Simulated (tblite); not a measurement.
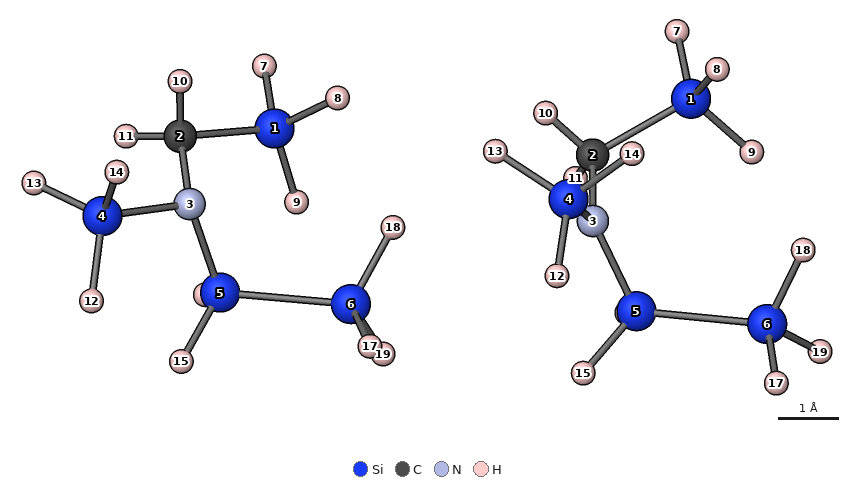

Two geometries of CH$_{13}$NSi$_{4}$, drawn at one scale. One is the start of a relaxation, the other its converged end. The picture is a ball-and-stick view, seen at a tilt.

Theory: tblite, GFN2-xTB geometry optimisation, gas phase. 

### Which geometry has the lower energy?

The right one is the relaxed one. The atom that moves furthest after the best rigid fit is an H atom (1.59 Å). Largest moves by element: H 1.59 Å, Si 0.72 Å, N 0.71 Å, C 0.70 Å. Among the contacts that change: Si–Si 3.104 → 3.728 Å, Si–Si 2.221 → 2.308 Å, N–Si 1.784 → 1.728 Å, C–H 1.129 → 1.094 Å. Bond angles that change, for instance: N–Si–H 114.7° → 104.1°, Si–N–Si 113.5° → 122.9°, Si–C–N 107.3° → 115.4°. Groups turn about Si–Si by about 20°. After 224 geometry steps the energy has fallen by 20.9 kcal/mol.

Cost: the GFN2-xTB geometry optimisation behind this (19 atoms in its input) took 3.6 s on one thread of Arm Neoverse N1, with a peak memory of 0.18 GiB. The host was shared with other jobs.
